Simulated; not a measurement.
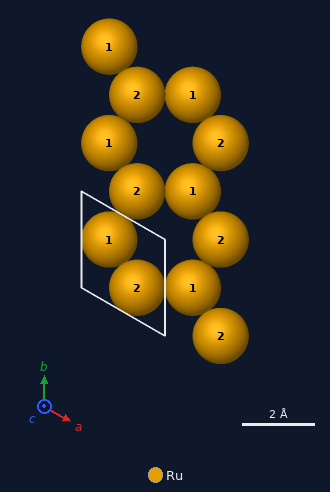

Fig. 1: The structure as given in the input (spheres-only view of the cell of the calculation, repeated 2 × 3 × 1, along the c axis; atoms are numbered from 1 in the order of the input).

# Run report: Ru, geometry relaxation (part 1 of 3)

System: Ru (P6₃/mmc, 2 atoms in the cell).
Method: DFT, PBE, plane waves, norm-conserving potentials, no spin polarisation.

The structure was built on a prototype by a generator; it need not be a known phase. The run did not end well. Figures and captions count atoms from 1; the log counts them from 0 in places.

The program's output
```
Warning: basis.ecutwfc = 300 eV is below the records' recommended 1142.878222 eV, and the density's cutoff is lower with it unless basis.ecutrho_ratio is high enough to keep the records' density cutoff: compare with a run at a higher cutoff
The last accepted step is kept in [file] (removed where the run ends without a failure and the disk answers)
Engine: dft, x86_64-unknown-linux-gnu
Pseudopotentials: kind: nc
Pseudopotential: Ru, nc, valence charge 16, recommended cutoff 1142.878222 eV (normal), Ru.nc.paw (PseudoDojo's, or run here from an input of PseudoDojo's; its table is named by hamiltonian.pseudopotentials.accuracy)
Functional definition: PBE
  parameter kappa = 0.804
  parameter beta = 0.06672455060314922
  exchange = pbe_x(kappa = kappa, mu = beta*pi^2/3)
  correlation = pbe_c(beta = beta)
Crystal: 2 atoms, lattice volume = 27.536 Å³
Basis set: ecut = 300 eV, 313 PW (Γ), exchange–correlation on 32×32×50 points (8 copies of the dense FFT grid, shifted against one another)
Bands: 20, of which v1, the nominal top of the filled ones, is band 16 counted from 1 (15 counted from 0)
Symmetry: 24 space group operations
Space group: P63/mmc (ITA 194), of the structure as read, at distance tolerance 3.0e-5 Å
k-points: 222 of 3240
Non-local potential: Ru, projectors of the file, l = 0: 2, l = 1: 2, l = 2: 2
Initial density: superposition of atomic densities (chi_scale 0.1, normalization cell)
Initial wavefunctions: pseudopotential atomic-orbital guess
Functional: x = pbe(κ = 0.804, μ = 0.2195149727645171), c = pbe(β = 0.06672455060314922)
SCF iter   1: F=—  HF=-5444.240425 eV  |F-HF|=—  |Δ(HF+E_count)|=         —  Δρ=3.79e-1  dr2=2.37e1  ethr=3.10e-3  ⟨swp⟩=6.0  Hψ=21155  notcnv=0
preconditioner: auto → none  [metal: Δε(μ)=0.004 eV  Ē_g=7.067 eV  σ=0.080 eV  W_gap=0.01  n_scr=8 (ndim 8)  ℏωp=28.3 eV  f_vac=0.000  D(μ)=1.11/eV (n_scr^D=8)  sad-step TF]
SCF iter   2: F=—  HF=-5436.863277 eV  |F-HF|=—  |Δ(HF+E_count)|=    7.38e0  Δρ=1.79e-1  dr2=5.17e0  ethr=3.10e-3  ⟨swp⟩=6.0  Hψ=36655  notcnv=0  defer=3
automatic band count: the SCF goes on with 24 bands, as 20 were too few: the levels above may hold too much charge
SCF iter   3: F=—  HF=-5435.013184 eV  |F-HF|=—  |Δ(HF+E_count)|=    1.85e0  Δρ=1.61e-2  dr2=2.39e-2  ethr=3.10e-3  ⟨swp⟩=2.7  Hψ=12425  notcnv=0  defer=277
SCF iter   4: F=—  HF=-5435.012170 eV  |F-HF|=—  |Δ(HF+E_count)|=   1.01e-3  Δρ=4.53e-3  dr2=4.81e-3  ethr=7.48e-5  ⟨swp⟩=2.1  Hψ=8994  notcnv=0  defer=275
SCF iter   5: F=—  HF=-5435.010617 eV  |F-HF|=—  |Δ(HF+E_count)|=   1.55e-3  Δρ=1.34e-3  dr2=4.27e-4  ethr=1.50e-5  ⟨swp⟩=2.3  Hψ=6655  notcnv=0  defer=275
SCF iter   6: F=—  HF=-5435.010463 eV  |F-HF|=—  |Δ(HF+E_count)|=   1.54e-4  Δρ=1.68e-4  dr2=6.25e-6  ethr=1.33e-6  ⟨swp⟩=2.0  Hψ=6725  notcnv=0  defer=275
SCF iter   7: F=—  HF=-5435.011883 eV  |F-HF|=—  |Δ(HF+E_count)|=   1.42e-3  Δρ=2.13e-5  dr2=3.56e-8  ethr=3.13e-10  ⟨swp⟩=3.9  Hψ=23550  notcnv=0
SCF iter   8: F=-5435.011883 eV  HF=-5435.011883 eV  |F-HF|=3.82e-11  |Δ(HF+E_count)|=   9.83e-9  Δρ=1.95e-6  dr2=2.37e-10  ethr=1.11e-10  ⟨swp⟩=2.4  Hψ=16852  notcnv=0
SCF 1 converged in 8 iterations: F = -5435.011883 eV  dr2 = 2.37e-10
relax step   1: F+E_penalty+E_count = -5435.01188287 eV  Δ(F+E_penalty+E_count) = +0.000e0 eV  max|allowed force component| = 4.626e-17 eV/Å  Δτ_max = 0.0000 Å  P = -46.051 GPa  Ω = 27.536 Å³  (8 SCF iters, dr2 threshold 1.00e-7 eV, accepted)
Crystal: 2 atoms, lattice volume = 24.326 Å³
Basis set: ecut = 300 eV, 287 PW (Γ), exchange–correlation on 32×32×50 points (8 copies of the dense FFT grid, shifted against one another)
Bands: 24, of which v1, the nominal top of the filled ones, is band 16 counted from 1 (15 counted from 0)
Initial density: handed on by an earlier stage of this run
Initial wavefunctions: those handed on with the density
iter 1 solved again at ethr=4.47e-4 eV; its pass at ethr=3.10e-3 eV (dr2=1.43e-1 eV) is discarded
SCF iter   1: F=—  HF=-5447.616293 eV  |F-HF|=—  |Δ(HF+E_count)|=         —  Δρ=4.86e-2  dr2=1.42e-1  ethr=4.47e-4  ⟨swp⟩=1.8  Hψ=31298  notcnv=0
preconditioner: auto → none  [metal: Δε(μ)=0.004 eV  Ē_g=13.152 eV  σ=0.080 eV  W_gap=0.01  n_scr=8 (ndim 8)  ℏωp=30.1 eV  f_vac=0.000  D(μ)=1.45/eV (n_scr^D=22)]
SCF iter   2: F=—  HF=-5447.561438 eV  |F-HF|=—  |Δ(HF+E_count)|=   5.49e-2  Δρ=2.16e-2  dr2=1.53e-2  ethr=4.43e-4  ⟨swp⟩=2.5  Hψ=10025  notcnv=0
SCF iter   3: F=—  HF=-5447.557984 eV  |F-HF|=—  |Δ(HF+E_count)|=   3.45e-3  Δρ=6.51e-3  dr2=1.13e-3  ethr=4.77e-5  ⟨swp⟩=1.0  Hψ=5328  notcnv=0
SCF iter   4: F=—  HF=-5447.557946 eV  |F-HF|=—  |Δ(HF+E_count)|=   3.74e-5  Δρ=6.62e-4  dr2=8.13e-6  ethr=3.54e-6  ⟨swp⟩=2.2  Hψ=7237  notcnv=0
SCF iter   5: F=—  HF=-5447.558742 eV  |F-HF|=—  |Δ(HF+E_count)|=   7.96e-4  Δρ=4.26e-5  dr2=2.72e-7  ethr=2.54e-8  ⟨swp⟩=2.2  Hψ=7400  notcnv=0
SCF iter   6: F=-5447.558742 eV  HF=-5447.558742 eV  |F-HF|=7.46e-11  |Δ(HF+E_count)|=   7.53e-8  Δρ=2.64e-6  dr2=3.47e-10  ethr=6.25e-10  ⟨swp⟩=4.5  Hψ=16749  notcnv=0
SCF 2 converged in 6 iterations: F = -5447.558742 eV  dr2 = 3.47e-10
relax step   2: F+E_penalty+E_count = -5447.55874208 eV  Δ(F+E_penalty+E_count) = -1.255e1 eV  max|allowed force component| = 3.331e-16 eV/Å  Δτ_max = 0.0000 Å  P = +125.853 GPa  Ω = 24.326 Å³  energy of the carried Pulay correction = +1.326e1 eV  (6 SCF iters, dr2 threshold 2.00e-7 eV, rejected (line search))
[... from here on the SCF iterations and repeated set-up lines of each step are left out, up to the last step ...]
SCF 3 converged in 8 iterations: F = -5438.869826 eV  dr2 = 2.76e-13
relax step   3: F+E_penalty+E_count = -5438.86982568 eV  Δ(F+E_penalty+E_count) = -3.858e0 eV  max|allowed force component| = 1.850e-17 eV/Å  Δτ_max = 0.0000 Å  P = -0.876 GPa  Ω = 26.598 Å³  energy of the carried Pulay correction = +3.714e0 eV  (8 SCF iters, accepted)
SCF 4 converged in 3 iterations: F = -5438.940772 eV  dr2 = 3.85e-8
relax step   4: F+E_penalty+E_count = -5438.94077227 eV  Δ(F+E_penalty+E_count) = -7.095e-2 eV  max|allowed force component| = 3.701e-17 eV/Å  Δτ_max = 0.0000 Å  P = +0.001 GPa  Ω = 26.580 Å³  energy of the carried Pulay correction = +3.785e0 eV  (3 SCF iters, dr2 threshold 2.00e-7 eV, accepted)
SCF 5 converged in 8 iterations: F = -5435.177877 eV  dr2 = 5.45e-13
relax step   5: F+E_penalty+E_count = -5435.17787742 eV  Δ(F+E_penalty+E_count) = +3.763e0 eV  max|allowed force component| = 1.850e-17 eV/Å  Δτ_max = 0.0000 Å  P = -26.953 GPa  Ω = 26.580 Å³  stress off target by 3.58e1 GPa  SCF on the basis re-selected at this cell (its energy is not comparable with the rows above)  (8 SCF iters)
SCF 6 converged in 5 iterations: F = -5437.418883 eV  dr2 = 1.36e-8
relax step   6: F+E_penalty+E_count = -5437.41888251 eV  Δ(F+E_penalty+E_count) = -2.241e0 eV  max|allowed force component| = 3.701e-17 eV/Å  Δτ_max = 0.0000 Å  P = -6.898 GPa  Ω = 26.045 Å³  energy of the carried Pulay correction = +2.180e0 eV  (5 SCF iters, dr2 threshold 2.00e-7 eV, accepted)
SCF 7 converged in 4 iterations: F = -5438.197417 eV  dr2 = 4.37e-8
relax step   7: F+E_penalty+E_count = -5438.19741652 eV  Δ(F+E_penalty+E_count) = -7.785e-1 eV  max|allowed force component| = 1.434e-16 eV/Å  Δτ_max = 0.0000 Å  P = +0.390 GPa  Ω = 25.856 Å³  energy of the carried Pulay correction = +2.955e0 eV  (4 SCF iters, dr2 threshold 2.00e-7 eV, accepted)
SCF 8 converged in 3 iterations: F = -5438.160369 eV  dr2 = 4.11e-8
relax step   8: F+E_penalty+E_count = -5438.16036876 eV  Δ(F+E_penalty+E_count) = +3.705e-2 eV  max|allowed force component| = 4.626e-17 eV/Å  Δτ_max = 0.0000 Å  P = +0.046 GPa  Ω = 25.865 Å³  energy of the carried Pulay correction = +2.918e0 eV  (3 SCF iters, dr2 threshold 2.00e-7 eV, accepted)
SCF 9 converged in 3 iterations: F = -5438.154769 eV  dr2 = 4.57e-9
relax step   9: F+E_penalty+E_count = -5438.15476893 eV  Δ(F+E_penalty+E_count) = +5.600e-3 eV  max|allowed force component| = 7.401e-17 eV/Å  Δτ_max = 0.0000 Å  P = -0.012 GPa  Ω = 25.866 Å³  energy of the carried Pulay correction = +2.912e0 eV  (3 SCF iters, dr2 threshold 1.26e-7 eV, accepted)
SCF 10 converged in 9 iterations: F = -5435.299783 eV  dr2 = 2.48e-13
relax step  10: F+E_penalty+E_count = -5435.29978269 eV  Δ(F+E_penalty+E_count) = +2.855e0 eV  max|allowed force component| = 7.401e-17 eV/Å  Δτ_max = 0.0000 Å  P = -10.982 GPa  Ω = 25.866 Å³  stress off target by 2.04e1 GPa  SCF on the basis re-selected at this cell (its energy is not comparable with the rows above)  (9 SCF iters)
SCF 11 converged in 4 iterations: F = -5436.424846 eV  dr2 = 1.18e-7
relax step  11: F+E_penalty+E_count = -5436.42484583 eV  Δ(F+E_penalty+E_count) = -1.125e0 eV  max|allowed force component| = 8.327e-17 eV/Å  Δτ_max = 0.0000 Å  P = -2.263 GPa  Ω = 25.600 Å³  energy of the carried Pulay correction = +1.110e0 eV  (4 SCF iters, dr2 threshold 2.00e-7 eV, accepted)
SCF 12 converged in 4 iterations: F = -5436.709584 eV  dr2 = 4.94e-9
relax step  12: F+E_penalty+E_count = -5436.70958376 eV  Δ(F+E_penalty+E_count) = -2.847e-1 eV  max|allowed force component| = 7.401e-17 eV/Å  Δτ_max = 0.0000 Å  P = -0.025 GPa  Ω = 25.532 Å³  energy of the carried Pulay correction = +1.394e0 eV  (4 SCF iters, dr2 threshold 2.00e-7 eV, accepted)
SCF 13 converged in 4 iterations: F = -5436.712978 eV  dr2 = 1.05e-9
relax step  13: F+E_penalty+E_count = -5436.71297846 eV  Δ(F+E_penalty+E_count) = -3.395e-3 eV  max|allowed force component| = 4.626e-17 eV/Å  Δτ_max = 0.0000 Å  P = -0.001 GPa  Ω = 25.532 Å³  energy of the carried Pulay correction = +1.398e0 eV  (4 SCF iters, dr2 threshold 7.39e-8 eV, accepted)
SCF 14 converged in 8 iterations: F = -5435.339086 eV  dr2 = 1.29e-12
relax step  14: F+E_penalty+E_count = -5435.33908565 eV  Δ(F+E_penalty+E_count) = +1.374e0 eV  max|allowed force component| = 5.089e-17 eV/Å  Δτ_max = 0.0000 Å  P = -2.307 GPa  Ω = 25.532 Å³  stress off target by 8.74e0 GPa  SCF on the basis re-selected at this cell (its energy is not comparable with the rows above)  (8 SCF iters)
SCF 15 converged in 4 iterations: F = -5435.628390 eV  dr2 = 1.15e-8
relax step  15: F+E_penalty+E_count = -5435.62838995 eV  Δ(F+E_penalty+E_count) = -2.893e-1 eV  max|allowed force component| = 1.388e-17 eV/Å  Δτ_max = 0.0000 Å  P = -0.175 GPa  Ω = 25.463 Å³  energy of the carried Pulay correction = +2.869e-1 eV  (4 SCF iters, dr2 threshold 2.00e-7 eV, accepted)
SCF 16 converged in 3 iterations: F = -5435.650844 eV  dr2 = 5.75e-8
relax step  16: F+E_penalty+E_count = -5435.65084391 eV  Δ(F+E_penalty+E_count) = -2.245e-2 eV  max|allowed force component| = 6.476e-17 eV/Å  Δτ_max = 0.0000 Å  P = -0.024 GPa  Ω = 25.458 Å³  energy of the carried Pulay correction = +3.094e-1 eV  (3 SCF iters, dr2 threshold 1.32e-7 eV, accepted)
SCF 17 converged in 8 iterations: F = -5435.375442 eV  dr2 = 5.18e-13
relax step  17: F+E_penalty+E_count = -5435.37544228 eV  Δ(F+E_penalty+E_count) = +2.754e-1 eV  max|allowed force component| = 5.551e-17 eV/Å  Δτ_max = 0.0000 Å  P = -0.271 GPa  Ω = 25.458 Å³  stress off target by 4.47e0 GPa  SCF on the basis re-selected at this cell (its energy is not comparable with the rows above)  (8 SCF iters)
SCF 18 converged in 4 iterations: F = -5435.392515 eV  dr2 = 2.88e-8
relax step  18: F+E_penalty+E_count = -5435.39251479 eV  Δ(F+E_penalty+E_count) = -1.707e-2 eV  max|allowed force component| = 8.327e-17 eV/Å  Δτ_max = 0.0000 Å  P = -0.099 GPa  Ω = 25.453 Å³  energy of the carried Pulay correction = +1.628e-2 eV  (4 SCF iters, dr2 threshold 2.00e-7 eV, accepted)
SCF 19 converged in 3 iterations: F = -5435.407399 eV  dr2 = 7.36e-8
relax step  19: F+E_penalty+E_count = -5435.40739876 eV  Δ(F+E_penalty+E_count) = -1.488e-2 eV  max|allowed force component| = 1.712e-16 eV/Å  Δτ_max = 0.0000 Å  P = -0.012 GPa  Ω = 25.450 Å³  energy of the carried Pulay correction = +3.116e-2 eV  (3 SCF iters, dr2 threshold 7.93e-8 eV, accepted)
SCF 20 converged in 6 iterations: F = -5435.351905 eV  dr2 = 1.75e-12
relax step  20: F+E_penalty+E_count = -5435.35190492 eV  Δ(F+E_penalty+E_count) = +5.549e-2 eV  max|allowed force component| = 1.665e-16 eV/Å  Δτ_max = 0.0000 Å  P = +0.617 GPa  Ω = 25.450 Å³  stress off target by 2.92e0 GPa  SCF on the basis re-selected at this cell (its energy is not comparable with the rows above)  (6 SCF iters)
SCF 21 converged in 4 iterations: F = -5435.223991 eV  dr2 = 7.72e-9
relax step  21: F+E_penalty+E_count = -5435.22399091 eV  Δ(F+E_penalty+E_count) = +1.279e-1 eV  max|allowed force component| = 6.476e-17 eV/Å  Δτ_max = 0.0000 Å  P = -1.083 GPa  Ω = 25.479 Å³  energy of the carried Pulay correction = -1.284e-1 eV  (4 SCF iters, dr2 threshold 2.00e-7 eV, accepted)
SCF 22 converged in 3 iterations: F = -5435.372164 eV  dr2 = 1.03e-7
relax step  22: F+E_penalty+E_count = -5435.37216388 eV  Δ(F+E_penalty+E_count) = -1.482e-1 eV  max|allowed force component| = 1.226e-16 eV/Å  Δτ_max = 0.0000 Å  P = +0.961 GPa  Ω = 25.444 Å³  energy of the carried Pulay correction = +1.973e-2 eV  (3 SCF iters, dr2 threshold 2.00e-7 eV, accepted)
SCF 23 converged in 3 iterations: F = -5435.284150 eV  dr2 = 1.53e-7
relax step  23: F+E_penalty+E_count = -5435.28415028 eV  Δ(F+E_penalty+E_count) = +8.801e-2 eV  max|allowed force component| = 3.701e-17 eV/Å  Δτ_max = 0.0000 Å  P = -0.247 GPa  Ω = 25.465 Å³  energy of the carried Pulay correction = -6.833e-2 eV  (3 SCF iters, dr2 threshold 2.00e-7 eV, accepted)
SCF 24 converged in 3 iterations: F = -5435.302361 eV  dr2 = 1.17e-7
relax step  24: F+E_penalty+E_count = -5435.30236076 eV  Δ(F+E_penalty+E_count) = -1.821e-2 eV  max|allowed force component| = 7.401e-17 eV/Å  Δτ_max = 0.0000 Å  P = -0.012 GPa  Ω = 25.461 Å³  energy of the carried Pulay correction = -5.013e-2 eV  (3 SCF iters, dr2 threshold 1.74e-7 eV, accepted)
SCF 25 converged in 6 iterations: F = -5435.362340 eV  dr2 = 2.45e-12
relax step  25: F+E_penalty+E_count = -5435.36234006 eV  Δ(F+E_penalty+E_count) = -5.998e-2 eV  max|allowed force component| = 9.252e-17 eV/Å  Δτ_max = 0.0000 Å  P = +0.573 GPa  Ω = 25.461 Å³  stress off target by 1.55e0 GPa  SCF on the basis re-selected at this cell (its energy is not comparable with the rows above)  (6 SCF iters)
SCF 26 converged in 3 iterations: F = -5435.313822 eV  dr2 = 1.53e-7
relax step  26: F+E_penalty+E_count = -5435.31382198 eV  Δ(F+E_penalty+E_count) = +4.852e-2 eV  max|allowed force component| = 3.701e-17 eV/Å  Δτ_max = 0.0000 Å  P = +0.239 GPa  Ω = 25.472 Å³  energy of the carried Pulay correction = -4.872e-2 eV  (3 SCF iters, dr2 threshold 2.00e-7 eV, accepted)
SCF 27 converged in 3 iterations: F = -5435.294917 eV  dr2 = 7.97e-8
relax step  27: F+E_penalty+E_count = -5435.29491706 eV  Δ(F+E_penalty+E_count) = +1.890e-2 eV  max|allowed force component| = 1.897e-16 eV/Å  Δτ_max = 0.0000 Å  P = +0.089 GPa  Ω = 25.476 Å³  energy of the carried Pulay correction = -6.763e-2 eV  (3 SCF iters, dr2 threshold 1.77e-7 eV, accepted)
SCF 28 converged in 4 iterations: F = -5435.283906 eV  dr2 = 1.56e-8
```

Run time: the run behind this (2 atoms in its input) lasted 52 s of wall time on one thread of Intel Xeon 6975P-C (Granite Rapids), with a peak memory of 0.34 GiB. Command: `dft run input.yaml --threads 1 --pin off --max-ram 3584MiB --backend cpu --events-out ev --progress --plain --runs-dir out`. The host was shared with other jobs. The program was a development build.
